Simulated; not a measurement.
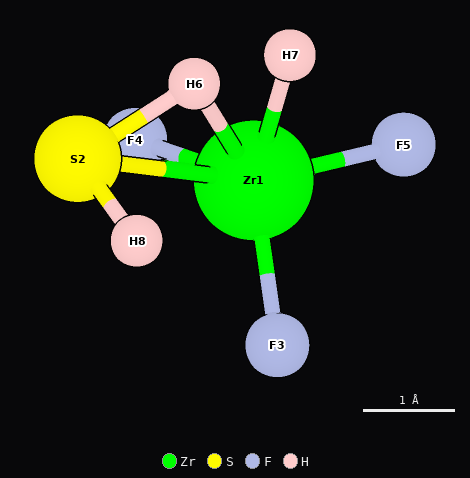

The starting structure (ball-and-stick view, seen at a tilt; atoms are numbered from 1 in the order of the input). Sticks mark near contacts.

# Run report: ZrH$_{3}$SF$_{3}$, molecular dynamics (part 1 of 3)

System: ZrH$_{3}$SF$_{3}$.
Method: RKS PBE-D4/def2-SVP.

It belongs to a series of runs on one base structure; here: dynamics from the highest image of the converged band. Figures and captions count atoms from 1; the log counts them from 0 in places.

**The input**
```yaml
crystal:
  periodic: [false, false, false]
  atoms:
    - { symbol: Zr, position_ang: [-0.585652, -0.030193, -0.650756] }
    - { symbol: S, position_ang: [0.535041, -0.300527, 1.900261] }
    - { symbol: F, position_ang: [0.166683, -1.726924, -1.108792] }
    - { symbol: F, position_ang: [-2.324593, 0.083798, 0.124644] }
    - { symbol: F, position_ang: [-0.825682, 0.772852, -2.370025] }
    - { symbol: H, position_ang: [0.797389, 0.822755, 0.889334] }
    - { symbol: H, position_ang: [0.653513, 1.396435, -0.188032] }
    - { symbol: H, position_ang: [1.5831, -1.018194, 1.403366] }
basis:
  gaussian: { orbitals: def2-SVP }
hamiltonian:
  xc: pbe
  dispersion: d4
md:
  timestep: 0.5
  n_steps: 200
  ensemble: nve
  temperature: 100.0
  initial_velocities: maxwell_boltzmann
  seed: 5763
```

Machine: 2 threads of Arm Neoverse V1, 24 GiB of memory available, shared host.

Launch command:
```bash
dft run input.yaml --threads 2 --pin off --max-ram 3072MiB --backend cpu --events-out ev --progress --plain --runs-dir out
```

**Output**
```
Engine: dft, aarch64-unknown-linux-gnu
Functional definition: PBE
  parameter kappa = 0.804
  parameter beta = 0.06672455060314922
  exchange = pbe_x(kappa = kappa, mu = beta*pi^2/3)
  correlation = pbe_c(beta = beta)
1101 factors; their error is unknown
mean field evaluation 1: about -20294.4774 eV, gradient 5.9e1 eV
mean field evaluation 2: about -20222.8318 eV, gradient 2.2e2 eV
mean field evaluation 4: about -20299.8048 eV, gradient 1.3e1 eV
mean field evaluation 8: about -20300.1617 eV, gradient 1.2e-1 eV
mean field evaluation 16: about -20300.1114 eV, gradient 2.0e-3 eV
mean field -20300.11136674 eV, -746.0153328180 hartree, gradient 1.7e-5 eV, S^2 0.000000; 0 other end points of the search recorded, 0 dependent functions left out
the calculation of the forces begins
reference -20300.11144537 eV, -746.0153357076 hartree; 29, 29 occupied and 77, 77 virtual orbitals, 1101 factors
md step     0: t =     0.00 fs  T =   100.0 K  F+E_penalty+E_count = -20300.28860002 eV  E_kin = 0.077556 eV  conserved = -20300.21104402 eV  (31 SCF iters)
these checks for a lower state are left out or cut short: starts, cluster_reference, orbital_swaps, neighbouring_geometries, increment
1101 factors; their error is unknown
mean field -20300.11088412 eV, -746.0153150819 hartree, gradient 1.4e-5 eV, S^2 0.000000; 0 other end points of the search recorded, 0 dependent functions left out
the calculation of the forces begins
reference -20300.11096273 eV, -746.0153179709 hartree; 29, 29 occupied and 77, 77 virtual orbitals, 1101 factors
md step     1: t =     0.50 fs  T =    99.5 K  F+E_penalty+E_count = -20300.28818100 eV  E_kin = 0.077136 eV  conserved = -20300.21104457 eV  (32 SCF iters, 3 dispersion substeps)
[... from here on the SCF iterations and repeated set-up lines of each step are left out, up to the last step ...]
md step     2: t =     1.00 fs  T =    97.9 K  F+E_penalty+E_count = -20300.28696760 eV  E_kin = 0.075925 eV  conserved = -20300.21104281 eV  (33 SCF iters, 3 dispersion substeps)
md step     3: t =     1.50 fs  T =    95.4 K  F+E_penalty+E_count = -20300.28499415 eV  E_kin = 0.073955 eV  conserved = -20300.21103873 eV  (33 SCF iters, 3 dispersion substeps)
md step     4: t =     2.00 fs  T =    91.9 K  F+E_penalty+E_count = -20300.28233185 eV  E_kin = 0.071300 eV  conserved = -20300.21103233 eV  (33 SCF iters, 3 dispersion substeps)
md step     5: t =     2.50 fs  T =    87.8 K  F+E_penalty+E_count = -20300.27908725 eV  E_kin = 0.068063 eV  conserved = -20300.21102399 eV  (34 SCF iters, 3 dispersion substeps)
md step     6: t =     3.00 fs  T =    83.0 K  F+E_penalty+E_count = -20300.27539748 eV  E_kin = 0.064383 eV  conserved = -20300.21101438 eV  (34 SCF iters, 3 dispersion substeps)
md step     7: t =     3.50 fs  T =    77.9 K  F+E_penalty+E_count = -20300.27142238 eV  E_kin = 0.060419 eV  conserved = -20300.21100358 eV  (33 SCF iters, 3 dispersion substeps)
md step     8: t =     4.00 fs  T =    72.6 K  F+E_penalty+E_count = -20300.26733663 eV  E_kin = 0.056344 eV  conserved = -20300.21099250 eV  (34 SCF iters, 3 dispersion substeps)
md step     9: t =     4.50 fs  T =    67.5 K  F+E_penalty+E_count = -20300.26331813 eV  E_kin = 0.052336 eV  conserved = -20300.21098188 eV  (33 SCF iters, 3 dispersion substeps)
md step    10: t =     5.00 fs  T =    62.6 K  F+E_penalty+E_count = -20300.25953691 eV  E_kin = 0.048565 eV  conserved = -20300.21097240 eV  (34 SCF iters, 3 dispersion substeps)
md step    11: t =     5.50 fs  T =    58.3 K  F+E_penalty+E_count = -20300.25614446 eV  E_kin = 0.045180 eV  conserved = -20300.21096464 eV  (25 SCF iters, 3 dispersion substeps)
md step    12: t =     6.00 fs  T =    54.5 K  F+E_penalty+E_count = -20300.25326436 eV  E_kin = 0.042305 eV  conserved = -20300.21095887 eV  (24 SCF iters, 3 dispersion substeps)
md step    13: t =     6.50 fs  T =    51.6 K  F+E_penalty+E_count = -20300.25098611 eV  E_kin = 0.040030 eV  conserved = -20300.21095570 eV  (25 SCF iters, 3 dispersion substeps)
md step    14: t =     7.00 fs  T =    49.5 K  F+E_penalty+E_count = -20300.24936037 eV  E_kin = 0.038405 eV  conserved = -20300.21095497 eV  (25 SCF iters, 3 dispersion substeps)
md step    15: t =     7.50 fs  T =    48.3 K  F+E_penalty+E_count = -20300.24839905 eV  E_kin = 0.037443 eV  conserved = -20300.21095652 eV  (25 SCF iters, 3 dispersion substeps)
md step    16: t =     8.00 fs  T =    47.9 K  F+E_penalty+E_count = -20300.24807759 eV  E_kin = 0.037118 eV  conserved = -20300.21096005 eV  (25 SCF iters, 3 dispersion substeps)
md step    17: t =     8.50 fs  T =    48.2 K  F+E_penalty+E_count = -20300.24833996 eV  E_kin = 0.037375 eV  conserved = -20300.21096511 eV  (25 SCF iters, 3 dispersion substeps)
md step    18: t =     9.00 fs  T =    49.2 K  F+E_penalty+E_count = -20300.24910551 eV  E_kin = 0.038134 eV  conserved = -20300.21097119 eV  (33 SCF iters, 3 dispersion substeps)
md step    19: t =     9.50 fs  T =    50.7 K  F+E_penalty+E_count = -20300.25027671 eV  E_kin = 0.039299 eV  conserved = -20300.21097787 eV  (33 SCF iters, 3 dispersion substeps)
md step    20: t =    10.00 fs  T =    52.6 K  F+E_penalty+E_count = -20300.25174687 eV  E_kin = 0.040762 eV  conserved = -20300.21098456 eV  (31 SCF iters, 3 dispersion substeps)
md step    21: t =    10.50 fs  T =    54.7 K  F+E_penalty+E_count = -20300.25340782 eV  E_kin = 0.042417 eV  conserved = -20300.21099092 eV  (34 SCF iters, 3 dispersion substeps)
md step    22: t =    11.00 fs  T =    56.9 K  F+E_penalty+E_count = -20300.25515608 eV  E_kin = 0.044159 eV  conserved = -20300.21099665 eV  (33 SCF iters, 3 dispersion substeps)
md step    23: t =    11.50 fs  T =    59.2 K  F+E_penalty+E_count = -20300.25689800 eV  E_kin = 0.045896 eV  conserved = -20300.21100152 eV  (34 SCF iters, 3 dispersion substeps)
md step    24: t =    12.00 fs  T =    61.3 K  F+E_penalty+E_count = -20300.25855338 eV  E_kin = 0.047548 eV  conserved = -20300.21100537 eV  (34 SCF iters, 3 dispersion substeps)
md step    25: t =    12.50 fs  T =    63.2 K  F+E_penalty+E_count = -20300.26005782 eV  E_kin = 0.049050 eV  conserved = -20300.21100821 eV  (34 SCF iters, 3 dispersion substeps)
md step    26: t =    13.00 fs  T =    64.9 K  F+E_penalty+E_count = -20300.26136355 eV  E_kin = 0.050354 eV  conserved = -20300.21100999 eV  (34 SCF iters, 3 dispersion substeps)
md step    27: t =    13.50 fs  T =    66.3 K  F+E_penalty+E_count = -20300.26243940 eV  E_kin = 0.051429 eV  conserved = -20300.21101082 eV  (34 SCF iters, 3 dispersion substeps)
md step    28: t =    14.00 fs  T =    67.4 K  F+E_penalty+E_count = -20300.26326967 eV  E_kin = 0.052259 eV  conserved = -20300.21101080 eV  (33 SCF iters, 3 dispersion substeps)
md step    29: t =    14.50 fs  T =    68.1 K  F+E_penalty+E_count = -20300.26385233 eV  E_kin = 0.052842 eV  conserved = -20300.21101009 eV  (33 SCF iters, 3 dispersion substeps)
md step    30: t =    15.00 fs  T =    68.6 K  F+E_penalty+E_count = -20300.26419677 eV  E_kin = 0.053188 eV  conserved = -20300.21100884 eV  (33 SCF iters, 3 dispersion substeps)
md step    31: t =    15.50 fs  T =    68.7 K  F+E_penalty+E_count = -20300.26432149 eV  E_kin = 0.053314 eV  conserved = -20300.21100737 eV  (33 SCF iters, 3 dispersion substeps)
md step    32: t =    16.00 fs  T =    68.7 K  F+E_penalty+E_count = -20300.26425089 eV  E_kin = 0.053245 eV  conserved = -20300.21100550 eV  (34 SCF iters, 3 dispersion substeps)
md step    33: t =    16.50 fs  T =    68.4 K  F+E_penalty+E_count = -20300.26401382 eV  E_kin = 0.053010 eV  conserved = -20300.21100338 eV  (33 SCF iters, 3 dispersion substeps)
md step    34: t =    17.00 fs  T =    67.9 K  F+E_penalty+E_count = -20300.26364131 eV  E_kin = 0.052640 eV  conserved = -20300.21100138 eV  (24 SCF iters, 3 dispersion substeps)
md step    35: t =    17.50 fs  T =    67.3 K  F+E_penalty+E_count = -20300.26316435 eV  E_kin = 0.052165 eV  conserved = -20300.21099946 eV  (25 SCF iters, 3 dispersion substeps)
md step    36: t =    18.00 fs  T =    66.6 K  F+E_penalty+E_count = -20300.26261295 eV  E_kin = 0.051615 eV  conserved = -20300.21099754 eV  (25 SCF iters, 3 dispersion substeps)
md step    37: t =    18.50 fs  T =    65.8 K  F+E_penalty+E_count = -20300.26201556 eV  E_kin = 0.051020 eV  conserved = -20300.21099591 eV  (25 SCF iters, 3 dispersion substeps)
md step    38: t =    19.00 fs  T =    65.0 K  F+E_penalty+E_count = -20300.26139770 eV  E_kin = 0.050403 eV  conserved = -20300.21099449 eV  (25 SCF iters, 3 dispersion substeps)
md step    39: t =    19.50 fs  T =    64.2 K  F+E_penalty+E_count = -20300.26078195 eV  E_kin = 0.049789 eV  conserved = -20300.21099337 eV  (24 SCF iters, 3 dispersion substeps)
md step    40: t =    20.00 fs  T =    63.4 K  F+E_penalty+E_count = -20300.26018700 eV  E_kin = 0.049195 eV  conserved = -20300.21099243 eV  (25 SCF iters, 3 dispersion substeps)
md step    41: t =    20.50 fs  T =    62.7 K  F+E_penalty+E_count = -20300.25962763 eV  E_kin = 0.048636 eV  conserved = -20300.21099181 eV  (30 SCF iters, 3 dispersion substeps)
md step    42: t =    21.00 fs  T =    62.0 K  F+E_penalty+E_count = -20300.25911366 eV  E_kin = 0.048122 eV  conserved = -20300.21099153 eV  (25 SCF iters, 3 dispersion substeps)
md step    43: t =    21.50 fs  T =    61.4 K  F+E_penalty+E_count = -20300.25864944 eV  E_kin = 0.047658 eV  conserved = -20300.21099162 eV  (25 SCF iters, 3 dispersion substeps)
md step    44: t =    22.00 fs  T =    60.9 K  F+E_penalty+E_count = -20300.25823328 eV  E_kin = 0.047241 eV  conserved = -20300.21099214 eV  (25 SCF iters, 3 dispersion substeps)
md step    45: t =    22.50 fs  T =    60.4 K  F+E_penalty+E_count = -20300.25785688 eV  E_kin = 0.046864 eV  conserved = -20300.21099284 eV  (32 SCF iters, 3 dispersion substeps)
md step    46: t =    23.00 fs  T =    60.0 K  F+E_penalty+E_count = -20300.25750643 eV  E_kin = 0.046512 eV  conserved = -20300.21099415 eV  (33 SCF iters, 3 dispersion substeps)
md step    47: t =    23.50 fs  T =    59.5 K  F+E_penalty+E_count = -20300.25716209 eV  E_kin = 0.046166 eV  conserved = -20300.21099575 eV  (32 SCF iters, 3 dispersion substeps)
md step    48: t =    24.00 fs  T =    59.1 K  F+E_penalty+E_count = -20300.25680052 eV  E_kin = 0.045803 eV  conserved = -20300.21099747 eV  (32 SCF iters, 3 dispersion substeps)
md step    49: t =    24.50 fs  T =    58.5 K  F+E_penalty+E_count = -20300.25639729 eV  E_kin = 0.045398 eV  conserved = -20300.21099911 eV  (32 SCF iters, 3 dispersion substeps)
md step    50: t =    25.00 fs  T =    57.9 K  F+E_penalty+E_count = -20300.25593030 eV  E_kin = 0.044930 eV  conserved = -20300.21100041 eV  (33 SCF iters, 3 dispersion substeps)
md step    51: t =    25.50 fs  T =    57.2 K  F+E_penalty+E_count = -20300.25538376 eV  E_kin = 0.044383 eV  conserved = -20300.21100105 eV  (32 SCF iters, 3 dispersion substeps)
md step    52: t =    26.00 fs  T =    56.4 K  F+E_penalty+E_count = -20300.25475271 eV  E_kin = 0.043752 eV  conserved = -20300.21100081 eV  (32 SCF iters, 3 dispersion substeps)
md step    53: t =    26.50 fs  T =    55.5 K  F+E_penalty+E_count = -20300.25404677 eV  E_kin = 0.043047 eV  conserved = -20300.21099952 eV  (33 SCF iters, 3 dispersion substeps)
md step    54: t =    27.00 fs  T =    54.5 K  F+E_penalty+E_count = -20300.25329294 eV  E_kin = 0.042296 eV  conserved = -20300.21099706 eV  (32 SCF iters, 3 dispersion substeps)
md step    55: t =    27.50 fs  T =    53.6 K  F+E_penalty+E_count = -20300.25253662 eV  E_kin = 0.041543 eV  conserved = -20300.21099354 eV  (32 SCF iters, 3 dispersion substeps)
md step    56: t =    28.00 fs  T =    52.7 K  F+E_penalty+E_count = -20300.25183965 eV  E_kin = 0.040850 eV  conserved = -20300.21098920 eV  (32 SCF iters, 3 dispersion substeps)
md step    57: t =    28.50 fs  T =    52.0 K  F+E_penalty+E_count = -20300.25127552 eV  E_kin = 0.040291 eV  conserved = -20300.21098456 eV  (32 SCF iters, 3 dispersion substeps)
md step    58: t =    29.00 fs  T =    51.5 K  F+E_penalty+E_count = -20300.25092130 eV  E_kin = 0.039941 eV  conserved = -20300.21098026 eV  (32 SCF iters, 3 dispersion substeps)
md step    59: t =    29.50 fs  T =    51.4 K  F+E_penalty+E_count = -20300.25084729 eV  E_kin = 0.039870 eV  conserved = -20300.21097703 eV  (32 SCF iters, 3 dispersion substeps)
md step    60: t =    30.00 fs  T =    51.7 K  F+E_penalty+E_count = -20300.25110571 eV  E_kin = 0.040130 eV  conserved = -20300.21097554 eV  (24 SCF iters, 3 dispersion substeps)
md step    61: t =    30.50 fs  T =    52.5 K  F+E_penalty+E_count = -20300.25172026 eV  E_kin = 0.040744 eV  conserved = -20300.21097630 eV  (29 SCF iters, 3 dispersion substeps)
md step    62: t =    31.00 fs  T =    53.8 K  F+E_penalty+E_count = -20300.25267854 eV  E_kin = 0.041699 eV  conserved = -20300.21097947 eV  (24 SCF iters, 3 dispersion substeps)
md step    63: t =    31.50 fs  T =    55.4 K  F+E_penalty+E_count = -20300.25392918 eV  E_kin = 0.042944 eV  conserved = -20300.21098492 eV  (24 SCF iters, 3 dispersion substeps)
md step    64: t =    32.00 fs  T =    57.2 K  F+E_penalty+E_count = -20300.25538423 eV  E_kin = 0.044392 eV  conserved = -20300.21099215 eV  (24 SCF iters, 3 dispersion substeps)
md step    65: t =    32.50 fs  T =    59.2 K  F+E_penalty+E_count = -20300.25692696 eV  E_kin = 0.045927 eV  conserved = -20300.21100045 eV  (24 SCF iters, 3 dispersion substeps)
md step    66: t =    33.00 fs  T =    61.1 K  F+E_penalty+E_count = -20300.25842359 eV  E_kin = 0.047415 eV  conserved = -20300.21100891 eV  (24 SCF iters, 3 dispersion substeps)
md step    67: t =    33.50 fs  T =    62.8 K  F+E_penalty+E_count = -20300.25973731 eV  E_kin = 0.048721 eV  conserved = -20300.21101666 eV  (23 SCF iters, 3 dispersion substeps)
md step    68: t =    34.00 fs  T =    64.1 K  F+E_penalty+E_count = -20300.26074225 eV  E_kin = 0.049719 eV  conserved = -20300.21102294 eV  (23 SCF iters, 3 dispersion substeps)
md step    69: t =    34.50 fs  T =    64.9 K  F+E_penalty+E_count = -20300.26133551 eV  E_kin = 0.050308 eV  conserved = -20300.21102719 eV  (23 SCF iters, 3 dispersion substeps)
md step    70: t =    35.00 fs  T =    65.0 K  F+E_penalty+E_count = -20300.26144598 eV  E_kin = 0.050417 eV  conserved = -20300.21102909 eV  (32 SCF iters, 3 dispersion substeps)
md step    71: t =    35.50 fs  T =    64.5 K  F+E_penalty+E_count = -20300.26103938 eV  E_kin = 0.050011 eV  conserved = -20300.21102865 eV  (32 SCF iters, 3 dispersion substeps)
md step    72: t =    36.00 fs  T =    63.3 K  F+E_penalty+E_count = -20300.26011907 eV  E_kin = 0.049093 eV  conserved = -20300.21102599 eV  (32 SCF iters, 3 dispersion substeps)
md step    73: t =    36.50 fs  T =    61.5 K  F+E_penalty+E_count = -20300.25872402 eV  E_kin = 0.047703 eV  conserved = -20300.21102144 eV  (32 SCF iters, 3 dispersion substeps)
md step    74: t =    37.00 fs  T =    59.2 K  F+E_penalty+E_count = -20300.25692390 eV  E_kin = 0.045909 eV  conserved = -20300.21101539 eV  (32 SCF iters, 3 dispersion substeps)
md step    75: t =    37.50 fs  T =    56.5 K  F+E_penalty+E_count = -20300.25481274 eV  E_kin = 0.043804 eV  conserved = -20300.21100836 eV  (32 SCF iters, 3 dispersion substeps)
md step    76: t =    38.00 fs  T =    53.5 K  F+E_penalty+E_count = -20300.25250122 eV  E_kin = 0.041500 eV  conserved = -20300.21100074 eV  (24 SCF iters, 3 dispersion substeps)
md step    77: t =    38.50 fs  T =    50.4 K  F+E_penalty+E_count = -20300.25010926 eV  E_kin = 0.039116 eV  conserved = -20300.21099306 eV  (24 SCF iters, 3 dispersion substeps)
md step    78: t =    39.00 fs  T =    47.4 K  F+E_penalty+E_count = -20300.24775808 eV  E_kin = 0.036772 eV  conserved = -20300.21098576 eV  (24 SCF iters, 3 dispersion substeps)
md step    79: t =    39.50 fs  T =    44.6 K  F+E_penalty+E_count = -20300.24556300 eV  E_kin = 0.034584 eV  conserved = -20300.21097925 eV  (24 SCF iters, 3 dispersion substeps)
md step    80: t =    40.00 fs  T =    42.1 K  F+E_penalty+E_count = -20300.24362693 eV  E_kin = 0.032653 eV  conserved = -20300.21097388 eV  (24 SCF iters, 3 dispersion substeps)
md step    81: t =    40.50 fs  T =    40.1 K  F+E_penalty+E_count = -20300.24203465 eV  E_kin = 0.031065 eV  conserved = -20300.21096977 eV  (24 SCF iters, 3 dispersion substeps)
md step    82: t =    41.00 fs  T =    38.5 K  F+E_penalty+E_count = -20300.24084902 eV  E_kin = 0.029882 eV  conserved = -20300.21096740 eV  (24 SCF iters, 3 dispersion substeps)
md step    83: t =    41.50 fs  T =    37.6 K  F+E_penalty+E_count = -20300.24010725 eV  E_kin = 0.029141 eV  conserved = -20300.21096672 eV  (25 SCF iters, 3 dispersion substeps)
md step    84: t =    42.00 fs  T =    37.2 K  F+E_penalty+E_count = -20300.23982029 eV  E_kin = 0.028853 eV  conserved = -20300.21096767 eV  (30 SCF iters, 3 dispersion substeps)
md step    85: t =    42.50 fs  T =    37.4 K  F+E_penalty+E_count = -20300.23997331 eV  E_kin = 0.029003 eV  conserved = -20300.21097009 eV  (25 SCF iters, 3 dispersion substeps)
md step    86: t =    43.00 fs  T =    38.1 K  F+E_penalty+E_count = -20300.24052860 eV  E_kin = 0.029555 eV  conserved = -20300.21097386 eV  (24 SCF iters, 3 dispersion substeps)
md step    87: t =    43.50 fs  T =    39.3 K  F+E_penalty+E_count = -20300.24142941 eV  E_kin = 0.030451 eV  conserved = -20300.21097834 eV  (25 SCF iters, 3 dispersion substeps)
md step    88: t =    44.00 fs  T =    40.8 K  F+E_penalty+E_count = -20300.24260688 eV  E_kin = 0.031624 eV  conserved = -20300.21098319 eV  (24 SCF iters, 3 dispersion substeps)
md step    89: t =    44.50 fs  T =    42.5 K  F+E_penalty+E_count = -20300.24398669 eV  E_kin = 0.032999 eV  conserved = -20300.21098794 eV  (32 SCF iters, 3 dispersion substeps)
md step    90: t =    45.00 fs  T =    44.5 K  F+E_penalty+E_count = -20300.24549666 eV  E_kin = 0.034505 eV  conserved = -20300.21099214 eV  (32 SCF iters, 3 dispersion substeps)
md step    91: t =    45.50 fs  T =    46.5 K  F+E_penalty+E_count = -20300.24707356 eV  E_kin = 0.036078 eV  conserved = -20300.21099545 eV  (33 SCF iters, 3 dispersion substeps)
md step    92: t =    46.00 fs  T =    48.6 K  F+E_penalty+E_count = -20300.24866833 eV  E_kin = 0.037671 eV  conserved = -20300.21099769 eV  (33 SCF iters, 3 dispersion substeps)
md step    93: t =    46.50 fs  T =    50.6 K  F+E_penalty+E_count = -20300.25024846 eV  E_kin = 0.039250 eV  conserved = -20300.21099890 eV  (33 SCF iters, 3 dispersion substeps)
md step    94: t =    47.00 fs  T =    52.6 K  F+E_penalty+E_count = -20300.25179737 eV  E_kin = 0.040798 eV  conserved = -20300.21099932 eV  (33 SCF iters, 3 dispersion substeps)
md step    95: t =    47.50 fs  T =    54.6 K  F+E_penalty+E_count = -20300.25331054 eV  E_kin = 0.042311 eV  conserved = -20300.21099952 eV  (33 SCF iters, 3 dispersion substeps)
md step    96: t =    48.00 fs  T =    56.5 K  F+E_penalty+E_count = -20300.25478834 eV  E_kin = 0.043789 eV  conserved = -20300.21099966 eV  (33 SCF iters, 3 dispersion substeps)
md step    97: t =    48.50 fs  T =    58.3 K  F+E_penalty+E_count = -20300.25622946 eV  E_kin = 0.045229 eV  conserved = -20300.21100036 eV  (33 SCF iters, 3 dispersion substeps)
md step    98: t =    49.00 fs  T =    60.1 K  F+E_penalty+E_count = -20300.25762345 eV  E_kin = 0.046622 eV  conserved = -20300.21100188 eV  (33 SCF iters, 3 dispersion substeps)
md step    99: t =    49.50 fs  T =    61.8 K  F+E_penalty+E_count = -20300.25894672 eV  E_kin = 0.047943 eV  conserved = -20300.21100421 eV  (33 SCF iters, 3 dispersion substeps)
md step   100: t =    50.00 fs  T =    63.4 K  F+E_penalty+E_count = -20300.26016251 eV  E_kin = 0.049155 eV  conserved = -20300.21100708 eV  (33 SCF iters, 3 dispersion substeps)
md step   101: t =    50.50 fs  T =    64.7 K  F+E_penalty+E_count = -20300.26122521 eV  E_kin = 0.050215 eV  conserved = -20300.21101012 eV  (33 SCF iters, 3 dispersion substeps)
```

Time and hardware: the PBE-D4/def2-SVP dynamics run behind this (8 atoms in its input) took 7.6 min (wall time) on 2 threads of Arm Neoverse V1. The machine was shared, so the time is rough. The program was a development build.
